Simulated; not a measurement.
Molecular dynamics, with input and output: SnH3BrCl2O (part 1 of 4)

The run: molecular dynamics of SnH3BrCl2O. Method and program: RKS PBE0/def2-SVP.

It belongs to a series of runs on one base structure; here: dynamics from the highest image of the converged band.

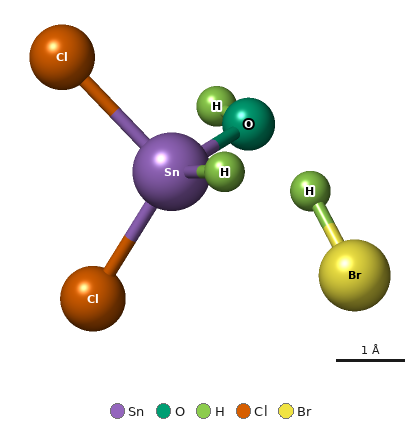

The structure as given in the input (ball-and-stick view, seen at a tilt). Sticks mark near contacts. Bond lengths as drawn: Br–H 1.59 Å, Cl–Sn 2.32 to 2.34 Å, H–O 0.97 Å, H–Sn 1.69 Å and O–Sn 2.04 Å.

### Input
```yaml
crystal:
  periodic: [false, false, false]
  atoms:
    - { symbol: Sn, position_ang: [0.038735, -0.154928, 0.111334] }
    - { symbol: O, position_ang: [-0.384599, 1.160728, 1.61511] }
    - { symbol: H, position_ang: [-0.853404, 1.970746, 1.364796] }
    - { symbol: Cl, position_ang: [1.374175, 0.898111, -1.469047] }
    - { symbol: Cl, position_ang: [-2.08366, -0.171413, -0.884464] }
    - { symbol: H, position_ang: [0.417153, -1.712741, 0.636929] }
    - { symbol: Br, position_ang: [2.296062, 0.511192, 2.288684] }
    - { symbol: H, position_ang: [0.848037, 1.147707, 2.16206] }
basis:
  gaussian: { orbitals: def2-SVP }
hamiltonian:
  xc: pbe0
md:
  timestep: 0.5
  n_steps: 200
  ensemble: nve
  temperature: 100.0
  initial_velocities: maxwell_boltzmann
  seed: 9230
```

Run on 4 threads of Arm Neoverse V2, 24 GiB of memory available, shared host.

Launched with:
```bash
dft run input.yaml --threads 4 --pin off --max-ram 5120MiB --backend cpu --events-out ev --progress --plain --runs-dir out
```

### What the program printed
```
Engine: dft, aarch64-unknown-linux-gnu
Functional definition: PBE0
  parameter a = 0.25
  parameter kappa = 0.804
  parameter beta = 0.06672455060314922
  exchange = (1 - a)*pbe_x(kappa = kappa, mu = beta*pi^2/3) + a*exact_x
  correlation = pbe_c(beta = beta)
1337 factors; integrals over basis functions are off by at most 3.2e-4 eV
mean field evaluation 1: about -102981.3579 eV, gradient 4.5e1 eV
mean field evaluation 2: about -102972.5536 eV, gradient 8.1e1 eV
mean field evaluation 4: about -102985.2553 eV, gradient 3.7e0 eV
mean field evaluation 8: about -102985.3287 eV, gradient 1.7e-1 eV
mean field evaluation 16: about -102985.3288 eV, gradient 2.8e-5 eV
mean field -102985.32879137 eV, -3784.6410271200 hartree, gradient 2.8e-5 eV, S^2 0.000000; 0 other end points of the search recorded, 0 dependent functions left out
the calculation of the forces begins
reference -102985.32881982 eV, -3784.6410281653 hartree; 51, 51 occupied and 72, 72 virtual orbitals, 1337 factors
md step     0: t =     0.00 fs  T =   100.0 K  F+E_penalty+E_count = -102985.32879137 eV  E_kin = 0.077556 eV  conserved = -102985.25123537 eV  (27 SCF iters)
these checks for a lower state are left out or cut short: starts, cluster_reference, orbital_swaps, neighbouring_geometries, increment
1337 factors; integrals over basis functions are off by at most 3.2e-4 eV
mean field -102985.32822544 eV, -3784.6410063222 hartree, gradient 1.2e-5 eV, S^2 0.000000; 0 other end points of the search recorded, 0 dependent functions left out
the calculation of the forces begins
reference -102985.32825388 eV, -3784.6410073674 hartree; 51, 51 occupied and 72, 72 virtual orbitals, 1337 factors
md step     1: t =     0.50 fs  T =    99.3 K  F+E_penalty+E_count = -102985.32822544 eV  E_kin = 0.077000 eV  conserved = -102985.25122512 eV  (24 SCF iters)
[... from here on the SCF iterations and repeated set-up lines of each step are left out, up to the last step ...]
md step     2: t =     1.00 fs  T =    97.3 K  F+E_penalty+E_count = -102985.32669555 eV  E_kin = 0.075496 eV  conserved = -102985.25119965 eV  (24 SCF iters)
md step     3: t =     1.50 fs  T =    94.7 K  F+E_penalty+E_count = -102985.32459511 eV  E_kin = 0.073425 eV  conserved = -102985.25117020 eV  (24 SCF iters)
md step     4: t =     2.00 fs  T =    91.8 K  F+E_penalty+E_count = -102985.32237767 eV  E_kin = 0.071227 eV  conserved = -102985.25115069 eV  (25 SCF iters)
md step     5: t =     2.50 fs  T =    89.2 K  F+E_penalty+E_count = -102985.32034373 eV  E_kin = 0.069195 eV  conserved = -102985.25114922 eV  (25 SCF iters)
md step     6: t =     3.00 fs  T =    86.8 K  F+E_penalty+E_count = -102985.31851633 eV  E_kin = 0.067353 eV  conserved = -102985.25116342 eV  (25 SCF iters)
md step     7: t =     3.50 fs  T =    84.5 K  F+E_penalty+E_count = -102985.31667821 eV  E_kin = 0.065496 eV  conserved = -102985.25118191 eV  (25 SCF iters)
md step     8: t =     4.00 fs  T =    81.7 K  F+E_penalty+E_count = -102985.31454476 eV  E_kin = 0.063353 eV  conserved = -102985.25119156 eV  (25 SCF iters)
md step     9: t =     4.50 fs  T =    78.4 K  F+E_penalty+E_count = -102985.31196519 eV  E_kin = 0.060780 eV  conserved = -102985.25118502 eV  (25 SCF iters)
md step    10: t =     5.00 fs  T =    74.6 K  F+E_penalty+E_count = -102985.30903818 eV  E_kin = 0.057874 eV  conserved = -102985.25116388 eV  (25 SCF iters)
md step    11: t =     5.50 fs  T =    70.9 K  F+E_penalty+E_count = -102985.30608974 eV  E_kin = 0.054953 eV  conserved = -102985.25113696 eV  (24 SCF iters)
md step    12: t =     6.00 fs  T =    67.6 K  F+E_penalty+E_count = -102985.30353776 eV  E_kin = 0.052422 eV  conserved = -102985.25111552 eV  (24 SCF iters)
md step    13: t =     6.50 fs  T =    65.3 K  F+E_penalty+E_count = -102985.30171660 eV  E_kin = 0.050608 eV  conserved = -102985.25110818 eV  (24 SCF iters)
md step    14: t =     7.00 fs  T =    64.0 K  F+E_penalty+E_count = -102985.30074117 eV  E_kin = 0.049624 eV  conserved = -102985.25111758 eV  (24 SCF iters)
md step    15: t =     7.50 fs  T =    63.6 K  F+E_penalty+E_count = -102985.30046547 eV  E_kin = 0.049326 eV  conserved = -102985.25113935 eV  (24 SCF iters)
md step    16: t =     8.00 fs  T =    63.7 K  F+E_penalty+E_count = -102985.30055140 eV  E_kin = 0.049388 eV  conserved = -102985.25116374 eV  (24 SCF iters)
md step    17: t =     8.50 fs  T =    63.8 K  F+E_penalty+E_count = -102985.30062183 eV  E_kin = 0.049442 eV  conserved = -102985.25117960 eV  (25 SCF iters)
md step    18: t =     9.00 fs  T =    63.5 K  F+E_penalty+E_count = -102985.30043462 eV  E_kin = 0.049255 eV  conserved = -102985.25117932 eV  (25 SCF iters)
md step    19: t =     9.50 fs  T =    63.0 K  F+E_penalty+E_count = -102985.29999704 eV  E_kin = 0.048833 eV  conserved = -102985.25116359 eV  (25 SCF iters)
md step    20: t =    10.00 fs  T =    62.4 K  F+E_penalty+E_count = -102985.29955369 eV  E_kin = 0.048412 eV  conserved = -102985.25114169 eV  (24 SCF iters)
md step    21: t =    10.50 fs  T =    62.3 K  F+E_penalty+E_count = -102985.29944143 eV  E_kin = 0.048314 eV  conserved = -102985.25112721 eV  (28 SCF iters)
md step    22: t =    11.00 fs  T =    62.9 K  F+E_penalty+E_count = -102985.29988166 eV  E_kin = 0.048751 eV  conserved = -102985.25113031 eV  (25 SCF iters)
md step    23: t =    11.50 fs  T =    64.1 K  F+E_penalty+E_count = -102985.30082836 eV  E_kin = 0.049678 eV  conserved = -102985.25115051 eV  (25 SCF iters)
md step    24: t =    12.00 fs  T =    65.5 K  F+E_penalty+E_count = -102985.30196905 eV  E_kin = 0.050791 eV  conserved = -102985.25117809 eV  (25 SCF iters)
md step    25: t =    12.50 fs  T =    66.6 K  F+E_penalty+E_count = -102985.30287601 eV  E_kin = 0.051677 eV  conserved = -102985.25119915 eV  (24 SCF iters)
md step    26: t =    13.00 fs  T =    67.1 K  F+E_penalty+E_count = -102985.30321993 eV  E_kin = 0.052016 eV  conserved = -102985.25120375 eV  (24 SCF iters)
md step    27: t =    13.50 fs  T =    66.7 K  F+E_penalty+E_count = -102985.30292465 eV  E_kin = 0.051734 eV  conserved = -102985.25119075 eV  (24 SCF iters)
md step    28: t =    14.00 fs  T =    65.8 K  F+E_penalty+E_count = -102985.30218857 eV  E_kin = 0.051022 eV  conserved = -102985.25116701 eV  (24 SCF iters)
md step    29: t =    14.50 fs  T =    64.8 K  F+E_penalty+E_count = -102985.30137804 eV  E_kin = 0.050234 eV  conserved = -102985.25114367 eV  (24 SCF iters)
md step    30: t =    15.00 fs  T =    64.1 K  F+E_penalty+E_count = -102985.30085499 eV  E_kin = 0.049724 eV  conserved = -102985.25113068 eV  (24 SCF iters)
md step    31: t =    15.50 fs  T =    64.1 K  F+E_penalty+E_count = -102985.30082095 eV  E_kin = 0.049688 eV  conserved = -102985.25113291 eV  (24 SCF iters)
md step    32: t =    16.00 fs  T =    64.6 K  F+E_penalty+E_count = -102985.30124115 eV  E_kin = 0.050093 eV  conserved = -102985.25114820 eV  (24 SCF iters)
md step    33: t =    16.50 fs  T =    65.4 K  F+E_penalty+E_count = -102985.30187721 eV  E_kin = 0.050709 eV  conserved = -102985.25116844 eV  (24 SCF iters)
md step    34: t =    17.00 fs  T =    66.1 K  F+E_penalty+E_count = -102985.30241427 eV  E_kin = 0.051231 eV  conserved = -102985.25118297 eV  (25 SCF iters)
md step    35: t =    17.50 fs  T =    66.3 K  F+E_penalty+E_count = -102985.30262922 eV  E_kin = 0.051446 eV  conserved = -102985.25118319 eV  (25 SCF iters)
md step    36: t =    18.00 fs  T =    66.2 K  F+E_penalty+E_count = -102985.30252230 eV  E_kin = 0.051355 eV  conserved = -102985.25116760 eV  (25 SCF iters)
md step    37: t =    18.50 fs  T =    66.0 K  F+E_penalty+E_count = -102985.30233680 eV  E_kin = 0.051193 eV  conserved = -102985.25114374 eV  (25 SCF iters)
md step    38: t =    19.00 fs  T =    66.2 K  F+E_penalty+E_count = -102985.30243996 eV  E_kin = 0.051315 eV  conserved = -102985.25112542 eV  (25 SCF iters)
md step    39: t =    19.50 fs  T =    67.0 K  F+E_penalty+E_count = -102985.30311346 eV  E_kin = 0.051989 eV  conserved = -102985.25112442 eV  (25 SCF iters)
md step    40: t =    20.00 fs  T =    68.6 K  F+E_penalty+E_count = -102985.30437057 eV  E_kin = 0.053226 eV  conserved = -102985.25114430 eV  (25 SCF iters)
md step    41: t =    20.50 fs  T =    70.6 K  F+E_penalty+E_count = -102985.30590736 eV  E_kin = 0.054730 eV  conserved = -102985.25117695 eV  (25 SCF iters)
md step    42: t =    21.00 fs  T =    72.2 K  F+E_penalty+E_count = -102985.30722490 eV  E_kin = 0.056017 eV  conserved = -102985.25120796 eV  (25 SCF iters)
md step    43: t =    21.50 fs  T =    73.0 K  F+E_penalty+E_count = -102985.30785003 eV  E_kin = 0.056625 eV  conserved = -102985.25122454 eV  (25 SCF iters)
md step    44: t =    22.00 fs  T =    72.6 K  F+E_penalty+E_count = -102985.30753309 eV  E_kin = 0.056311 eV  conserved = -102985.25122176 eV  (28 SCF iters)
md step    45: t =    22.50 fs  T =    71.1 K  F+E_penalty+E_count = -102985.30632659 eV  E_kin = 0.055123 eV  conserved = -102985.25120362 eV  (25 SCF iters)
md step    46: t =    23.00 fs  T =    68.8 K  F+E_penalty+E_count = -102985.30452497 eV  E_kin = 0.053345 eV  conserved = -102985.25117966 eV  (25 SCF iters)
md step    47: t =    23.50 fs  T =    66.2 K  F+E_penalty+E_count = -102985.30251475 eV  E_kin = 0.051355 eV  conserved = -102985.25116019 eV  (25 SCF iters)
md step    48: t =    24.00 fs  T =    63.8 K  F+E_penalty+E_count = -102985.30061258 eV  E_kin = 0.049461 eV  conserved = -102985.25115172 eV  (25 SCF iters)
md step    49: t =    24.50 fs  T =    61.6 K  F+E_penalty+E_count = -102985.29896159 eV  E_kin = 0.047807 eV  conserved = -102985.25115477 eV  (24 SCF iters)
md step    50: t =    25.00 fs  T =    59.8 K  F+E_penalty+E_count = -102985.29752281 eV  E_kin = 0.046359 eV  conserved = -102985.25116396 eV  (24 SCF iters)
md step    51: t =    25.50 fs  T =    58.0 K  F+E_penalty+E_count = -102985.29615951 eV  E_kin = 0.044989 eV  conserved = -102985.25117055 eV  (24 SCF iters)
md step    52: t =    26.00 fs  T =    56.2 K  F+E_penalty+E_count = -102985.29477310 eV  E_kin = 0.043606 eV  conserved = -102985.25116711 eV  (24 SCF iters)
md step    53: t =    26.50 fs  T =    54.5 K  F+E_penalty+E_count = -102985.29342012 eV  E_kin = 0.042268 eV  conserved = -102985.25115176 eV  (24 SCF iters)
md step    54: t =    27.00 fs  T =    53.1 K  F+E_penalty+E_count = -102985.29233903 eV  E_kin = 0.041208 eV  conserved = -102985.25113095 eV  (24 SCF iters)
md step    55: t =    27.50 fs  T =    52.5 K  F+E_penalty+E_count = -102985.29185037 eV  E_kin = 0.040733 eV  conserved = -102985.25111688 eV  (24 SCF iters)
md step    56: t =    28.00 fs  T =    52.9 K  F+E_penalty+E_count = -102985.29216801 eV  E_kin = 0.041047 eV  conserved = -102985.25112081 eV  (24 SCF iters)
md step    57: t =    28.50 fs  T =    54.3 K  F+E_penalty+E_count = -102985.29322578 eV  E_kin = 0.042080 eV  conserved = -102985.25114589 eV  (24 SCF iters)
md step    58: t =    29.00 fs  T =    56.0 K  F+E_penalty+E_count = -102985.29463223 eV  E_kin = 0.043449 eV  conserved = -102985.25118358 eV  (24 SCF iters)
md step    59: t =    29.50 fs  T =    57.5 K  F+E_penalty+E_count = -102985.29579955 eV  E_kin = 0.044581 eV  conserved = -102985.25121862 eV  (24 SCF iters)
md step    60: t =    30.00 fs  T =    58.0 K  F+E_penalty+E_count = -102985.29618106 eV  E_kin = 0.044945 eV  conserved = -102985.25123646 eV  (24 SCF iters)
md step    61: t =    30.50 fs  T =    57.1 K  F+E_penalty+E_count = -102985.29549391 eV  E_kin = 0.044263 eV  conserved = -102985.25123087 eV  (24 SCF iters)
md step    62: t =    31.00 fs  T =    54.9 K  F+E_penalty+E_count = -102985.29381671 eV  E_kin = 0.042611 eV  conserved = -102985.25120619 eV  (24 SCF iters)
md step    63: t =    31.50 fs  T =    52.0 K  F+E_penalty+E_count = -102985.29152901 eV  E_kin = 0.040356 eV  conserved = -102985.25117332 eV  (25 SCF iters)
md step    64: t =    32.00 fs  T =    49.0 K  F+E_penalty+E_count = -102985.28914117 eV  E_kin = 0.037996 eV  conserved = -102985.25114490 eV  (25 SCF iters)
md step    65: t =    32.50 fs  T =    46.4 K  F+E_penalty+E_count = -102985.28709698 eV  E_kin = 0.035967 eV  conserved = -102985.25112997 eV  (25 SCF iters)
md step    66: t =    33.00 fs  T =    44.5 K  F+E_penalty+E_count = -102985.28563101 eV  E_kin = 0.034500 eV  conserved = -102985.25113090 eV  (25 SCF iters)
md step    67: t =    33.50 fs  T =    43.3 K  F+E_penalty+E_count = -102985.28472980 eV  E_kin = 0.033587 eV  conserved = -102985.25114321 eV  (28 SCF iters)
md step    68: t =    34.00 fs  T =    42.6 K  F+E_penalty+E_count = -102985.28420330 eV  E_kin = 0.033046 eV  conserved = -102985.25115747 eV  (24 SCF iters)
md step    69: t =    34.50 fs  T =    42.1 K  F+E_penalty+E_count = -102985.28383213 eV  E_kin = 0.032668 eV  conserved = -102985.25116370 eV  (24 SCF iters)
md step    70: t =    35.00 fs  T =    41.7 K  F+E_penalty+E_count = -102985.28352092 eV  E_kin = 0.032364 eV  conserved = -102985.25115665 eV  (24 SCF iters)
md step    71: t =    35.50 fs  T =    41.6 K  F+E_penalty+E_count = -102985.28337712 eV  E_kin = 0.032238 eV  conserved = -102985.25113952 eV  (24 SCF iters)
md step    72: t =    36.00 fs  T =    42.0 K  F+E_penalty+E_count = -102985.28366072 eV  E_kin = 0.032537 eV  conserved = -102985.25112322 eV  (24 SCF iters)
md step    73: t =    36.50 fs  T =    43.2 K  F+E_penalty+E_count = -102985.28461689 eV  E_kin = 0.033496 eV  conserved = -102985.25112060 eV  (24 SCF iters)
md step    74: t =    37.00 fs  T =    45.3 K  F+E_penalty+E_count = -102985.28628030 eV  E_kin = 0.035142 eV  conserved = -102985.25113849 eV  (24 SCF iters)
md step    75: t =    37.50 fs  T =    48.0 K  F+E_penalty+E_count = -102985.28837173 eV  E_kin = 0.037199 eV  conserved = -102985.25117282 eV  (25 SCF iters)
md step    76: t =    38.00 fs  T =    50.5 K  F+E_penalty+E_count = -102985.29036202 eV  E_kin = 0.039152 eV  conserved = -102985.25121025 eV  (24 SCF iters)
md step    77: t =    38.50 fs  T =    52.1 K  F+E_penalty+E_count = -102985.29167752 eV  E_kin = 0.040442 eV  conserved = -102985.25123515 eV  (24 SCF iters)
md step    78: t =    39.00 fs  T =    52.5 K  F+E_penalty+E_count = -102985.29193849 eV  E_kin = 0.040700 eV  conserved = -102985.25123805 eV  (24 SCF iters)
md step    79: t =    39.50 fs  T =    51.4 K  F+E_penalty+E_count = -102985.29110829 eV  E_kin = 0.039889 eV  conserved = -102985.25121887 eV  (24 SCF iters)
md step    80: t =    40.00 fs  T =    49.4 K  F+E_penalty+E_count = -102985.28949395 eV  E_kin = 0.038308 eV  conserved = -102985.25118621 eV  (24 SCF iters)
md step    81: t =    40.50 fs  T =    47.0 K  F+E_penalty+E_count = -102985.28761326 eV  E_kin = 0.036461 eV  conserved = -102985.25115254 eV  (24 SCF iters)
md step    82: t =    41.00 fs  T =    45.0 K  F+E_penalty+E_count = -102985.28599914 eV  E_kin = 0.034870 eV  conserved = -102985.25112911 eV  (24 SCF iters)
md step    83: t =    41.50 fs  T =    43.7 K  F+E_penalty+E_count = -102985.28502262 eV  E_kin = 0.033901 eV  conserved = -102985.25112192 eV  (24 SCF iters)
md step    84: t =    42.00 fs  T =    43.4 K  F+E_penalty+E_count = -102985.28479760 eV  E_kin = 0.033668 eV  conserved = -102985.25113008 eV  (24 SCF iters)
md step    85: t =    42.50 fs  T =    43.9 K  F+E_penalty+E_count = -102985.28519567 eV  E_kin = 0.034049 eV  conserved = -102985.25114669 eV  (24 SCF iters)
md step    86: t =    43.00 fs  T =    44.9 K  F+E_penalty+E_count = -102985.28595719 eV  E_kin = 0.034796 eV  conserved = -102985.25116166 eV  (24 SCF iters)
md step    87: t =    43.50 fs  T =    46.0 K  F+E_penalty+E_count = -102985.28684719 eV  E_kin = 0.035680 eV  conserved = -102985.25116722 eV  (24 SCF iters)
md step    88: t =    44.00 fs  T =    47.2 K  F+E_penalty+E_count = -102985.28777569 eV  E_kin = 0.036614 eV  conserved = -102985.25116203 eV  (24 SCF iters)
md step    89: t =    44.50 fs  T =    48.6 K  F+E_penalty+E_count = -102985.28881437 eV  E_kin = 0.037661 eV  conserved = -102985.25115289 eV  (25 SCF iters)
md step    90: t =    45.00 fs  T =    50.2 K  F+E_penalty+E_count = -102985.29009152 eV  E_kin = 0.038941 eV  conserved = -102985.25115085 eV  (25 SCF iters)
md step    91: t =    45.50 fs  T =    52.2 K  F+E_penalty+E_count = -102985.29162612 eV  E_kin = 0.040463 eV  conserved = -102985.25116346 eV  (27 SCF iters)
md step    92: t =    46.00 fs  T =    54.2 K  F+E_penalty+E_count = -102985.29321385 eV  E_kin = 0.042025 eV  conserved = -102985.25118897 eV  (25 SCF iters)
md step    93: t =    46.50 fs  T =    55.7 K  F+E_penalty+E_count = -102985.29445332 eV  E_kin = 0.043236 eV  conserved = -102985.25121698 eV  (25 SCF iters)
md step    94: t =    47.00 fs  T =    56.3 K  F+E_penalty+E_count = -102985.29490923 eV  E_kin = 0.043676 eV  conserved = -102985.25123371 eV  (25 SCF iters)
md step    95: t =    47.50 fs  T =    55.6 K  F+E_penalty+E_count = -102985.29432271 eV  E_kin = 0.043093 eV  conserved = -102985.25123015 eV  (25 SCF iters)
md step    96: t =    48.00 fs  T =    53.6 K  F+E_penalty+E_count = -102985.29274901 eV  E_kin = 0.041542 eV  conserved = -102985.25120678 eV  (25 SCF iters)
md step    97: t =    48.50 fs  T =    50.8 K  F+E_penalty+E_count = -102985.29055320 eV  E_kin = 0.039381 eV  conserved = -102985.25117232 eV  (25 SCF iters)
md step    98: t =    49.00 fs  T =    47.9 K  F+E_penalty+E_count = -102985.28827567 eV  E_kin = 0.037136 eV  conserved = -102985.25113922 eV  (25 SCF iters)
md step    99: t =    49.50 fs  T =    45.5 K  F+E_penalty+E_count = -102985.28643652 eV  E_kin = 0.035318 eV  conserved = -102985.25111859 eV  (24 SCF iters)
md step   100: t =    50.00 fs  T =    44.2 K  F+E_penalty+E_count = -102985.28536224 eV  E_kin = 0.034247 eV  conserved = -102985.25111570 eV  (24 SCF iters)
md step   101: t =    50.50 fs  T =    43.8 K  F+E_penalty+E_count = -102985.28510072 eV  E_kin = 0.033972 eV  conserved = -102985.25112867 eV  (24 SCF iters)
md step   102: t =    51.00 fs  T =    44.2 K  F+E_penalty+E_count = -102985.28545027 eV  E_kin = 0.034301 eV  conserved = -102985.25114934 eV  (24 SCF iters)
md step   103: t =    51.50 fs  T =    45.0 K  F+E_penalty+E_count = -102985.28608777 eV  E_kin = 0.034921 eV  conserved = -102985.25116666 eV  (24 SCF iters)
md step   104: t =    52.00 fs  T =    45.9 K  F+E_penalty+E_count = -102985.28674136 eV  E_kin = 0.035570 eV  conserved = -102985.25117171 eV  (24 SCF iters)
md step   105: t =    52.50 fs  T =    46.6 K  F+E_penalty+E_count = -102985.28732810 eV  E_kin = 0.036165 eV  conserved = -102985.25116262 eV  (24 SCF iters)
md step   106: t =    53.00 fs  T =    47.5 K  F+E_penalty+E_count = -102985.28798211 eV  E_kin = 0.036835 eV  conserved = -102985.25114669 eV  (24 SCF iters)
```

Timing: the PBE0/def2-SVP dynamics run behind this (8 atoms in its input) took 7 min of wall time on 4 threads of Arm Neoverse V2. The machine was shared, so the time is rough. The program was a development build.
